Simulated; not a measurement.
**NbGe2N4 bilayer (AA') in a perpendicular field**

Aim: how the NbGe2N4 bilayer (AA') screens a field along its normal, and what the field does to its bands. A positive field points along +c.

Method: plane-wave DFT, LDA, built-in PAW.

## Step 1: The starting structure

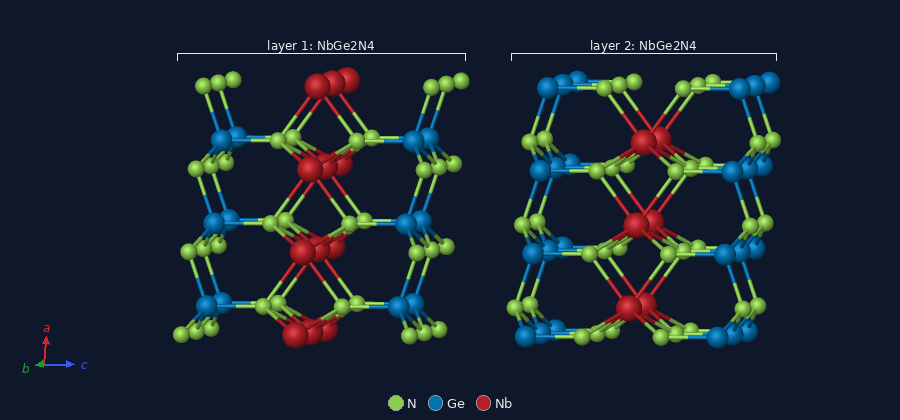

Start, viewed from the side, with the c axis across the page; nitrogen green, germanium blue, niobium red. 3×2×1 cells are drawn. Bonds to atoms that aren't drawn are left out. Some periodic images of atoms are drawn too.

The cell holds 14 atoms: 8 N, 4 Ge and 2 Nb. Cell: a = 3.020 Å, b = 3.020 Å, c = 67.151 Å, α = 90.0°, β = 90.0°, γ = 120.0°. Regions: layer 1: NbGe2N4, 7 atoms (4 N, 2 Ge and 1 Nb); layer 2: NbGe2N4, 7 atoms (4 N, 2 Ge and 1 Nb). Vacuum lies along c.

As a file:

```cif
data_structure
_symmetry_space_group_name_H-M 'P 1'
_symmetry_Int_Tables_number 1
_cell_length_a 3.0200
_cell_length_b 3.0200
_cell_length_c 67.1514
_cell_angle_alpha 90.000
_cell_angle_beta 90.000
_cell_angle_gamma 120.000
_cell_volume 530.39
loop_
_atom_site_label
_atom_site_type_symbol
_atom_site_fract_x
_atom_site_fract_y
_atom_site_fract_z
_atom_site_occupancy
N1 N 0.00000 0.00000 0.36559 1
Ge2 Ge 0.33333 0.66667 0.37434 1
N3 N 0.33333 0.66667 0.40175 1
Nb4 Nb 0.00000 0.00000 0.42088 1
N5 N 0.33333 0.66667 0.44002 1
Ge6 Ge 0.33333 0.66667 0.46742 1
N7 N 0.00000 0.00000 0.47617 1
N8 N 0.33333 0.66667 0.52383 1
Ge9 Ge 0.00000 0.00000 0.53258 1
N10 N 0.00000 0.00000 0.55998 1
Nb11 Nb 0.33333 0.66667 0.57912 1
N12 N 0.00000 0.00000 0.59825 1
Ge13 Ge 0.00000 0.00000 0.62566 1
N14 N 0.33333 0.66667 0.63441 1
```

## Step 2: Relaxation

The starting cell is a guess, so the in-plane lattice and the atoms are relaxed first, with the slab cut off from its images along the normal.

File input.yaml:

```yaml
crystal:
  lattice:
    - [3.02, 0.0, 0.0]
    - [-1.51, 2.6153967194, 0.0]
    - [0.0, 0.0, 67.1513641405]
  atoms:
    - { symbol: "N", position: [0.0, 0.0, 0.3655919774] }
    - { symbol: Ge, position: [0.3333333333, 0.6666666667, 0.3743448021] }
    - { symbol: "N", position: [0.3333333333, 0.6666666667, 0.4017455858] }
    - { symbol: Nb, position: [0.0, 0.0, 0.4208826045], spin: 1.0 }
    - { symbol: "N", position: [0.3333333333, 0.6666666667, 0.4400196232] }
    - { symbol: Ge, position: [0.3333333333, 0.6666666667, 0.4674204068] }
    - { symbol: "N", position: [0.0, 0.0, 0.4761732316] }
    - { symbol: "N", position: [0.3333333333, 0.6666666667, 0.5238267684] }
    - { symbol: Ge, position: [0.0, 0.0, 0.5325795932] }
    - { symbol: "N", position: [0.0, 0.0, 0.5599803768] }
    - { symbol: Nb, position: [0.3333333333, 0.6666666667, 0.5791173955], spin: -1.0 }
    - { symbol: "N", position: [0.0, 0.0, 0.5982544142] }
    - { symbol: Ge, position: [0.0, 0.0, 0.6256551979] }
    - { symbol: "N", position: [0.3333333333, 0.6666666667, 0.6344080226] }
  periodic: [true, true, false]
magnetization:
  spin_polarized: true
kpoints:
  mp_grid: { grid: [12, 12, 1] }
hamiltonian:
  xc: lda
scf:
  occupations: { method: fermi_dirac, width: 0.05 }
  convergence: { dr2_threshold: 1.0e-09 }
relax:
  f_tol: 0.004
  max_steps: 90
  cell: {}
output:
  write_potential: true
  write_density: true
  volumetric_format: npy
```

Run with:

```bash
$ dft run input.yaml --threads 4 --pin off --max-ram 12288MiB --backend cpu --events-out ev --progress --plain --runs-dir out
```

Numbers of over 12 decimals in the logs are rounded to 6 here.

The log of the run:

```text
Warning: relax.cell: scf.convergence.dr2_threshold = 1e-9 eV is looser than the 1.77918072107e-10 eV advised for a relaxation that steers and ends on the stress (1e-10 eV for each atom of the cell: 14, times the square of relax.cell.stress_2d_tol = 0.05 N/m over 28.1 Å (the atoms' height at the walk's start and 5 Å past either face), 1.782e-2 GPa, over a crystal's default 0.05). What an SCF threshold leaves in a stress goes as its square root, and in the free energy as the threshold itself, and one threshold admits the most on a small cell: [figures from the program's tests cut] Set scf.convergence.dr2_threshold to 1.77918072107e-10 eV or tighter. [rest of the remark cut]
Engine: dft, aarch64-unknown-linux-gnu
Pseudopotentials: kind: paw
Pseudopotential: N, paw, valence charge 5, recommended cutoff 420 eV (normal), N.paw
Pseudopotential: Ge, paw, valence charge 14, recommended cutoff 420 eV (normal), Ge.paw
Pseudopotential: Nb, paw, valence charge 13, recommended cutoff 420 eV (normal), Nb.paw
Functional definition: SPW92
  exchange = slater_x
  correlation = pw_c
Crystal: 14 atoms, lattice volume = 530.395 Å³
Basis set: ecut = 420 eV, 10197 PW (Γ)
Bands: 76, of which v1, the nominal top of the filled ones, is band 61 counted from 1 (60 counted from 0)
Symmetry: 6 space group operations
Space group: P3m1 (ITA 156), of the structure as read, at distance tolerance 8.1e-5 Å
Magnetic group: BNS 164.87 (UNI 1317), of the structure as read, at distance tolerance 8.1e-5 Å
k-points: 19 of 144 (time reversal used)
Non-local potential: N, projectors of the file, l = 0: 2, l = 1: 2, l = 2: 1
Non-local potential: Ge, projectors of the file, l = 0: 2, l = 1: 2, l = 2: 3, l = 3: 1
Non-local potential: Nb, projectors of the file, l = 0: 3, l = 1: 2, l = 2: 2, l = 3: 1
PAW form: soft (Blöchl's): semilocal exchange-correlation on the pseudo side does not see the compensation charge
PAW frozen core: N, regenerated for the run's functional, and the local potential with it (the file was generated under x = pbe(κ = 0.804, μ = 0.219515), c = pbe(β = 0.066725))
PAW frozen core: Ge, regenerated for the run's functional, and the local potential with it (the file was generated under x = pbe(κ = 0.804, μ = 0.219515), c = pbe(β = 0.066725))
PAW frozen core: Nb, regenerated for the run's functional, and the local potential with it (the file was generated under x = pbe(κ = 0.804, μ = 0.219515), c = pbe(β = 0.066725))
PAW one-centre angular grid: N, 110 points (default); XC on 64 Gauss nodes
PAW one-centre angular grid: Ge, 590 points (default); XC on 64 Gauss nodes
PAW one-centre angular grid: Nb, 590 points (default); XC on 64 Gauss nodes
Initial density: superposition of atomic densities (neutral atoms: chi_scale 0, normalization atom)
Starting moments: Σ|m| = 2 μB on 2 of 14 sites
Starting magnetic order: antiferromagnet; an inversion exchanges its spin sublattices: spin-degenerate at every k-point
Initial wavefunctions: pseudopotential atomic-orbital guess
Functional: x = slater, c = lda
SCF iter   1: F=—  HF=-28759.420355 eV  |F-HF|=—  |Δ(HF+E_count)|=         —  Δρ=4.82e-2 (↑4.82e-2 ↓4.82e-2)  dr2=5.82e1  dr2_m=7.48e-2  M=-0.000 μB ∫|m|=1.737 μB  β_m=0.30  ethr=3.10e-3  ⟨swp⟩=10.5  Hψ=17053  notcnv=0  defer=174
Mixer restart at iter 1: flushing history
preconditioner: auto → LDOS  [metal: Δε(μ)=0.062 eV  Ē_g=19.383 eV  σ=0.050 eV  W_gap=0.30  n_scr=44 (ndim 8)  ℏωp=17.5 eV  f_vac=0.681  D(μ)=3.77/eV (n_scr^D=24)]
spin=Collinear: LDOS preconditioning applied to the charge; magnetization (m = ρ↑ − ρ↓) channel mixes plain (no charge-response kernel on spin).
SCF iter   2: F=—  HF=-28746.952912 eV  |F-HF|=—  |Δ(HF+E_count)|=    1.25e1  Δρ=2.07e-2 (↑2.06e-2 ↓2.07e-2)  dr2=1.07e1  dr2_m=3.44e-2  M=-0.000 μB ∫|m|=1.606 μB  β_m=0.39  ethr=3.10e-3  ⟨swp⟩=4.8  Hψ=7885  notcnv=0  defer=354
SCF iter   3: F=—  HF=-28744.937586 eV  |F-HF|=—  |Δ(HF+E_count)|=    2.02e0  Δρ=7.75e-3 (↑7.75e-3 ↓7.73e-3)  dr2=8.05e-1  dr2_m=1.10e-2  M=0.000 μB ∫|m|=1.407 μB  β_m=0.54  ethr=3.10e-3  ⟨swp⟩=3.7  Hψ=5893  notcnv=0  defer=336
SCF iter   4: F=—  HF=-28744.904972 eV  |F-HF|=—  |Δ(HF+E_count)|=   3.26e-2  Δρ=2.22e-3 (↑2.22e-3 ↓2.22e-3)  dr2=7.12e-2  dr2_m=3.81e-3  M=-0.000 μB ∫|m|=1.235 μB  β_m=0.62  ethr=6.60e-4  ⟨swp⟩=3.5  Hψ=5844  notcnv=0  defer=336
SCF iter   5: F=—  HF=-28744.927780 eV  |F-HF|=—  |Δ(HF+E_count)|=         —  Δρ=1.71e-3 (↑1.71e-3 ↓1.71e-3)  dr2=6.09e-3  dr2_m=1.25e-2  M=0.000 μB ∫|m|=0.891 μB  β_m=0.62  ethr=5.84e-5  ⟨swp⟩=3.4  Hψ=6390  notcnv=0  defer=336
SCF iter   6: F=—  HF=-28744.929234 eV  |F-HF|=—  |Δ(HF+E_count)|=   1.45e-3  Δρ=1.18e-3 (↑1.18e-3 ↓1.18e-3)  dr2=1.63e-3  dr2_m=6.16e-3  M=0.001 μB ∫|m|=0.762 μB  β_m=0.65  ethr=4.99e-6  ⟨swp⟩=3.7  Hψ=6613  notcnv=0  defer=336
SCF iter   7: F=—  HF=-28744.933667 eV  |F-HF|=—  |Δ(HF+E_count)|=   4.43e-3  Δρ=6.55e-4 (↑6.44e-4 ↓6.55e-4)  dr2=3.11e-4  dr2_m=1.98e-3  M=-0.000 μB ∫|m|=0.494 μB  β_m=0.75  ethr=1.33e-6  ⟨swp⟩=3.3  Hψ=6683  notcnv=0  defer=336
SCF iter   8: F=—  HF=-28744.935397 eV  |F-HF|=—  |Δ(HF+E_count)|=   1.73e-3  Δρ=3.73e-4 (↑3.67e-4 ↓3.73e-4)  dr2=2.10e-4  dr2_m=5.91e-4  M=-0.000 μB ∫|m|=0.271 μB  β_m=0.87  ethr=2.55e-7  ⟨swp⟩=4.7  Hψ=7844  notcnv=0  defer=328
SCF iter   9: F=—  HF=-28744.936405 eV  |F-HF|=—  |Δ(HF+E_count)|=   1.01e-3  Δρ=1.50e-4 (↑1.50e-4 ↓1.46e-4)  dr2=1.54e-4  dr2_m=5.86e-5  M=-0.000 μB ∫|m|=0.080 μB  β_m=0.94  ethr=1.72e-7  ⟨swp⟩=4.1  Hψ=6753  notcnv=0  defer=328
SCF iter  10: F=—  HF=-28744.936580 eV  |F-HF|=—  |Δ(HF+E_count)|=   1.75e-4  Δρ=5.89e-5 (↑5.89e-5 ↓5.54e-5)  dr2=4.07e-5  dr2_m=3.49e-6  M=-0.000 μB ∫|m|=0.017 μB  β_m=0.92  ethr=1.26e-7  ⟨swp⟩=3.6  Hψ=6484  notcnv=0  defer=328
SCF iter  11: F=—  HF=-28744.936623 eV  |F-HF|=—  |Δ(HF+E_count)|=   4.31e-5  Δρ=1.98e-5 (↑1.96e-5 ↓1.98e-5)  dr2=5.65e-6  dr2_m=7.13e-7  M=-0.000 μB ∫|m|=0.005 μB  β_m=0.87  ethr=3.34e-8  ⟨swp⟩=3.4  Hψ=6633  notcnv=0  defer=328
SCF iter  12: F=—  HF=-28744.936625 eV  |F-HF|=—  |Δ(HF+E_count)|=   2.08e-6  Δρ=8.91e-6 (↑8.91e-6 ↓8.83e-6)  dr2=8.13e-7  dr2_m=2.08e-7  M=-0.000 μB ∫|m|=0.003 μB  β_m=0.87  ethr=4.63e-9  ⟨swp⟩=3.4  Hψ=6021  notcnv=0  defer=328
SCF iter  13: F=—  HF=-28744.936626 eV  |F-HF|=—  |Δ(HF+E_count)|=   7.44e-7  Δρ=4.23e-6 (↑4.23e-6 ↓4.15e-6)  dr2=2.02e-7  dr2_m=3.54e-8  M=-0.000 μB ∫|m|=0.002 μB  β_m=0.74  ethr=6.67e-10  ⟨swp⟩=3.3  Hψ=6576  notcnv=0  defer=328
[...]
iter 6 met the thresholds in force, and the SCF goes on: an eigenvalue changes by 0.09 meV, over its tolerance of 0.05 meV (output.eigenvalues, Limitations)
SCF iter   6: F=-28745.239718 eV  HF=-28745.239718 eV  |F-HF|=7.28e-12  |Δ(HF+E_count)|=   1.13e-8  Δρ=3.56e-8 (↑2.27e-8 ↓3.56e-8)  dr2=6.14e-11  dr2_m=2.84e-12  M=0.000 μB ∫|m|=0.474 μB  β_m=1.00  ethr=1.00e-12  ⟨swp⟩=7.8  Hψ=15720  notcnv=0
Mixer restart at iter 6: flushing history
SCF iter   7: F=-28745.239718 eV  HF=-28745.239718 eV  |F-HF|=5.94e-9  |Δ(HF+E_count)|=   1.08e-9  Δρ=8.93e-8 (↑5.62e-8 ↓8.93e-8)  dr2=6.71e-9  dr2_m=5.15e-12  M=0.000 μB ∫|m|=0.474 μB  β_m=1.00  ethr=1.00e-12  ⟨swp⟩=1.0  Hψ=2888  notcnv=0  κ⁻¹=1.0e0(r=1)
SCF iter   8: F=-28745.239718 eV  HF=-28745.239718 eV  |F-HF|=2.53e-9  |Δ(HF+E_count)|=  1.89e-10  Δρ=7.21e-8 (↑7.21e-8 ↓4.51e-8)  dr2=3.50e-9  dr2_m=6.84e-12  M=-0.000 μB ∫|m|=0.474 μB  β_m=1.00  ethr=1.00e-12  ⟨swp⟩=1.0  Hψ=2889  notcnv=0  κ⁻¹=6.0e-3(r=2)
SCF iter   9: F=-28745.239718 eV  HF=-28745.239718 eV  |F-HF|=8.08e-10  |Δ(HF+E_count)|=  4.26e-10  Δρ=3.24e-8 (↑2.79e-8 ↓3.24e-8)  dr2=2.48e-11  dr2_m=4.03e-12  M=0.000 μB ∫|m|=0.474 μB  β_m=1.00  ethr=1.00e-12  ⟨swp⟩=1.0  Hψ=2888  notcnv=0  κ⁻¹=4.8e-4(r=3)
SCF iter  10: F=-28745.239718 eV  HF=-28745.239718 eV  |F-HF|=3.42e-10  |Δ(HF+E_count)|=  1.86e-10  Δρ=2.40e-8 (↑1.87e-8 ↓2.40e-8)  dr2=9.30e-11  dr2_m=8.88e-13  M=0.000 μB ∫|m|=0.474 μB  ethr=1.00e-12  ⟨swp⟩=7.7  Hψ=15265  notcnv=0
SCF 12 converged in 10 iterations: F = -28745.239718 eV  dr2 = 9.30e-11
relax step  12: F+E_penalty+E_count = -28745.23971781 eV  Δ(F+E_penalty+E_count) = -8.954e-5 eV  max|allowed force component| = 3.358e-4 eV/Å  Δτ_max = 0.0000 Å  P = -0.002 N/m  Ω = 533.687 Å³  fix = [c, alpha, beta]  reactions: c -0.000 N/m  stress off target by 2.30e-3 N/m on what of the cell is left free  SCF on the basis re-selected at this cell (its energy is not comparable with the rows above)  (10 SCF iters)
basis re-selected at this cell: Δ(F+E_penalty+E_count) = -8.954e-5 eV, ΔP = +0.001 N/m vs the last step (what re-selecting the basis moved, of the pressure what is left beyond the Pulay correction that the steps carried, after the strain that the cell walked since its last selection, with what the two solves' SCF thresholds leave and, on support functions, any second-order correction that the steps lacked; it is no m [...]
WARN: The output density's exchange-correlation potential varies sharply where the density is thin. Do not read a vacuum level from v_tot or v_xc, or from such a field of the output density. On a cell that repeats whose density bears no net charge and no dipole along the vacuum's axis use v_es (v_loc + v_h of the components); under efield.dipole_correction with no amplitude use v_es + v_field, which holds any externa [...]
SCF converged after 10 iterations
an eigenvalue changed by more than its tolerance at an iteration that met the thresholds in force, so the SCF went on 2 times, its first undamped step at iteration 6: the last check found none over its tolerance
Magnetization: 0.0000 μB (61.0000 up, 61.0000 down)
Absolute magnetization: 0.4745 μB (∫|ρ↑−ρ↓|, with the PAW one-centre terms)
Spin contamination: 0.0940 ħ² per cell (⟨S²⟩ above its minimum at these occupations)
Per-site moments (μB) at R_I (Å): [(-0.00232063, 0.760661), (-0.000962061, 0.760661), (-0.00270196, 0.765247), (-0.095149, 0.876500), (-0.00271326, 0.765089), (-0.000942727, 0.759931), (-0.00206102, 0.759931), (0.00206103, 0.759931), (0.000942732, 0.759931), (0.00271328, 0.765089), (0.095149, 0.876500), (0.00270198, 0.765247), (0.000962067, 0.760661), (0.00232063, 0.760661)]
Free energy (F): -28745.239718 eV
Harris-Foulkes:  -28745.239718 eV  (|F-HF|=3.42e-10)
Internal energy: -28745.185118 eV  (E = F + TS)
E sigma→0 (E₀):  -28745.212418 eV
Entropy (-TS):   -0.054599 eV (-3.900 meV/atom)
Fermi energy:    -6.010491 eV
--- Per-component energies (eV) ---
  E_band       = -2802.863010
  E_kinetic    = 2293.315476
  E_local      = -1757332.700984  (includes V_loc(G=0)·N_el)
  E_nonlocal   = 2327.233696
  E_hartree    = 876442.368165
  E_xc         = -1126.814780
  E_vxc        = -1296.439327  (∫ρ·V_xc dr)
  E_paw        = -14657.106804  (= ΣΔE_a)
  E_vpaw       = -1679.013992  (= ΣTr[D̂ρ^β])
  E_aug_tail   = 0.001673  (compensation charges beyond the density's cutoff)
  E_ewald      = 863299.393393
  E_core_change = 9.125046  (= ΣΔE_core)
  E_smearing   = -0.054599  (= −TS)
  E_closure    = -0.000000  (closes the sum)
  Σ components = -28745.239718   (vs F -28745.239718, Δ=0.00e0)
--- Forces (eV/Å), atoms counted from 1 ---
  atom   1  N      0.00000000    -0.00000000    -0.00013016
  atom   2  Ge     0.00000000     0.00000000     0.00026717
  atom   3  N     -0.00000000    -0.00000000     0.00033431
  atom   4  Nb     0.00000000    -0.00000000    -0.00005502
  atom   5  N      0.00000000    -0.00000000    -0.00027395
  atom   6  Ge    -0.00000000     0.00000000    -0.00027053
  atom   7  N      0.00000000    -0.00000000     0.00018081
  atom   8  N      0.00000000     0.00000000    -0.00018003
  atom   9  Ge    -0.00000000    -0.00000000     0.00027035
  atom  10  N     -0.00000000     0.00000000     0.00027055
  atom  11  Nb     0.00000000     0.00000000     0.00005632
  atom  12  N      0.00000000     0.00000000    -0.00033583
  atom  13  Ge     0.00000000    -0.00000000    -0.00026463
  atom  14  N      0.00000000     0.00000000     0.00012973
  max |Σ_I F_I| component: 8.87e-7 eV/Å
--- 2D stress c σ (N/m, compression-positive) ---
       -0.002300      -0.000000       0.000000
       -0.000000      -0.002300      -0.000000
        0.000000      -0.000000      -0.000000
  P = ½ c Tr σ = -0.0023 N/m
--- Band table (eV; the first three rows and the last of 38) ---
  k-point 0 ↑: bands = [... 57 lower, -8.0658, -7.7923, -7.1408, -5.4981, -5.2594, -3.7352, -3.7303, -3.2905, ... 11 higher]
  k-point 1 ↑: bands = [... 57 lower, -8.1679, -7.5226, -7.0846, -5.2858, -5.1219, -3.5032, -3.4616, -3.4459, ... 11 higher]
  k-point 2 ↑: bands = [... 57 lower, -8.2857, -7.4906, -7.1922, -5.4693, -5.3436, -3.4814, -3.3116, -3.0727, ... 11 higher]
  k-point 18 ↓: bands = [... 57 lower, -7.9540, -7.2965, -7.2831, -5.6600, -5.5233, -3.6326, -3.4827, -1.7387, ... 11 higher]
  the weakly bound empty levels are not read free of the cell's end (no_gap_told)
--- Relaxed structure (10 steps of the walk, 10 accepted, 2 SCFs on fresh bases) ---
  F+E_penalty+E_count = -28745.23971781 eV   max|allowed force component| = 3.358e-4 eV/Å   (the final SCF, on the basis selected at the relaxed cell)
  cell:  # Å, volume = 533.6865 Å³
    - [3.029357, 0, 0]
    - [-1.514678, 2.623500, 0]
    - [0, 0, 67.1513641405]
  atoms:
    - { symbol: N, position: [1.729093979325985e-17, -3.700743415524917e-17, 0.371658] }
    - { symbol: Ge, position: [0.333333, 0.666667, 0.380359] }
    - { symbol: N, position: [0.333333, 0.666667, 0.407986] }
    - { symbol: Nb, position: [1.445791145379783e-17, -3.700743415524921e-17, 0.425955] }
    - { symbol: N, position: [0.333333, 0.666667, 0.443924] }
    - { symbol: Ge, position: [0.333333, 0.666667, 0.471545] }
    - { symbol: N, position: [1.1372644089106758e-17, -3.7007434155249195e-17, 0.480163] }
    - { symbol: N, position: [0.333333, 0.666667, 0.519837] }
    - { symbol: Ge, position: [-1.1756705834357257e-17, -3.700743415524868e-17, 0.528455] }
    - { symbol: N, position: [-1.1130135158784005e-17, -3.7007434155248653e-17, 0.556076] }
    - { symbol: Nb, position: [0.333333, 0.666667, 0.574045] }
    - { symbol: N, position: [-1.7787579664416466e-17, -3.7007434155248635e-17, 0.592014] }
    - { symbol: Ge, position: [-1.714472837231699e-17, -3.70074341552487e-17, 0.619641] }
    - { symbol: N, position: [0.333333, 0.666667, 0.628342] }
```

Run time: 15 min. Hardware: 4 threads of Arm Neoverse V1, shared host; peak memory 1.9 GiB.

The steps of the relaxation:

```csv
step,energy less that of the first step (eV),largest force component (eV/Å),volume (Å³)
1,0.0000,1.7677,530.39
2,-0.1633,0.6377,537.16
3,-0.2784,0.1809,532.61
4,-0.2968,0.1387,532.29
5,-0.2976,0.0766,533.50
6,-0.2990,0.0326,533.85
7,-0.2994,0.0076,533.64
8,-0.2994,0.0044,533.62
9,-0.2994,0.0008,533.61
10*,-0.3031,0.0006,533.61
11,-0.3030,0.0004,533.69
12*,-0.3031,0.0003,533.69
```

Relaxation steps marked * repeat the geometry before them on a plane-wave basis chosen anew for their cell, so energy and pressure can jump there.

Forces are held to the 6 operations that the run works with; a distortion that breaks them can't arise in this run.

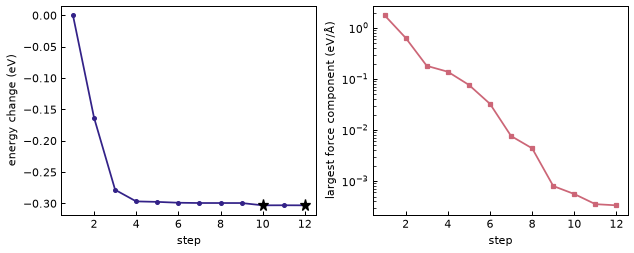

Energy and largest force along the relaxation. Stars mark steps on a basis chosen anew.

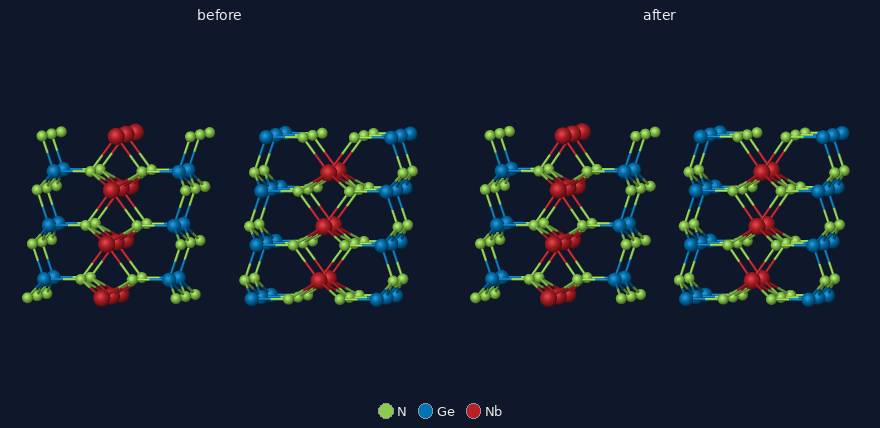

Before and after, at one scale. Bonds to atoms that aren't drawn are left out.

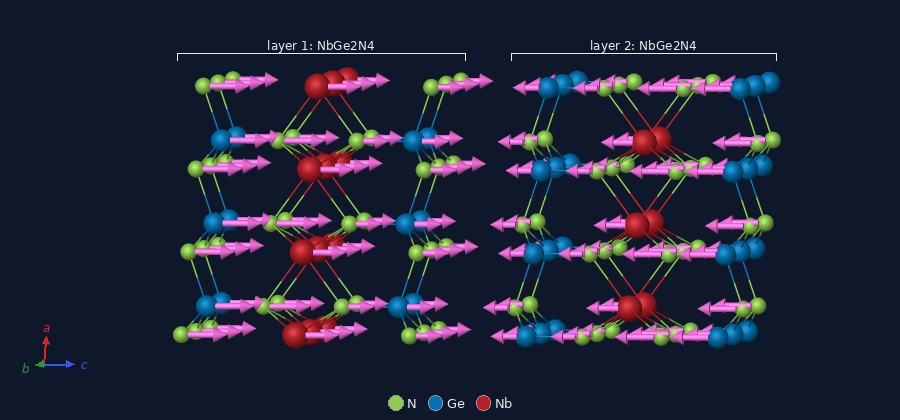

Displacements in the relaxation, exaggerated, measured against the changing cell; the longest in the cell stands for 0.42 Å. Bonds to atoms that aren't drawn are left out. 3×2×1 cells are drawn. Some periodic images of atoms are drawn too.

```csv
cell as run,before,after,change
a (Å),3.020,3.029,+0.3 %
b (Å),3.020,3.029,+0.3 %
```

The atoms that moved most (Å, along periodic axes as changes of fractional coordinates times the final cell, across vacuum about the mean position):

```csv
atom,dx,dy,dz,length
N12,0.000,0.000,-0.419,0.419
N3,0.000,0.000,0.419,0.419
N14,0.000,0.000,-0.407,0.407
N1,0.000,0.000,0.407,0.407
Ge13,0.000,0.000,-0.404,0.404
Ge2,0.000,0.000,0.404,0.404
Nb4,0.000,0.000,0.341,0.341
Nb11,0.000,0.000,-0.341,0.341
```

Final coordinates:

```xyz
14
Lattice="3.0294 0.0000 0.0000 -1.5147 2.6235 0.0000 0.0000 0.0000 67.1514" Properties=species:S:1:pos:R:3
N     0.0000    0.0000   24.9573
Ge    0.0000    1.7490   25.5416
N     0.0000    1.7490   27.3968
Nb    0.0000    0.0000   28.6034
N     0.0000    1.7490   29.8101
Ge    0.0000    1.7490   31.6649
N     0.0000    0.0000   32.2436
N     0.0000    1.7490   34.9078
Ge    0.0000    0.0000   35.4865
N     0.0000    0.0000   37.3412
Nb    0.0000    1.7490   38.5479
N     0.0000    0.0000   39.7546
Ge    0.0000    0.0000   41.6097
N     0.0000    1.7490   42.1940
```

Numbers from this step:

```
energy at zero smearing : -28745.2124 eV
```

The lattice constant a goes from 3.020 to 3.029 Å.

[end of part 1 of 3]

[Logs are printed without paths, hosts, clocks, repeated set-up lines and the standing remarks that a program may print on its own settings, such as how far it seeks lower states.]

[Hosts, paths, dates, database ids (printed as entryN), source tags and the programs' standing remarks are cut or masked in the printed files.]

[Maps of the electrostatic potential energy from the program leave out the sawtooth potential of an applied field or a dipole correction, so their vacuum need not be flat; planar profiles and work functions include it.]
